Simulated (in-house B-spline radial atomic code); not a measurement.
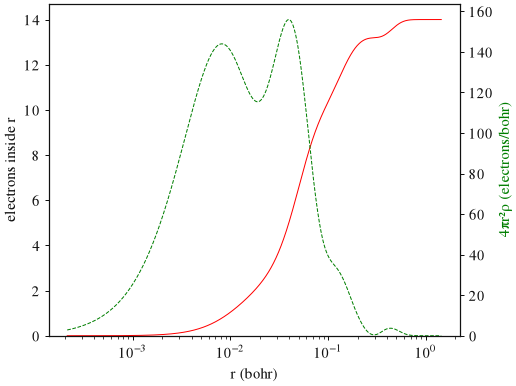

System: the plutonium ion Pu⁸⁰⁺, configuration [Ne] 3s2 3p1 5d1 (open shells shared over both j by 2j + 1). Level of theory: Dirac-Hartree-Fock, average of configuration, Fermi nucleus, basis-set limit. Computed with an in-house B-spline radial code.

The plot shows the number of electrons inside radius r (solid) and the radial density 4πr²ρ (dashed).

**Read the plot.**

The count levels off at 14 electrons. Half of them lie within 0.0532 bohr, 90 % within 0.180 bohr and 99 % within 0.552 bohr. The radial density has minima at 0.019 and 0.30 bohr, where the count stands at 2.2 and 13.2; these part the shells that the density resolves.

The run behind this took 0.58 s on one thread (processor not recorded).
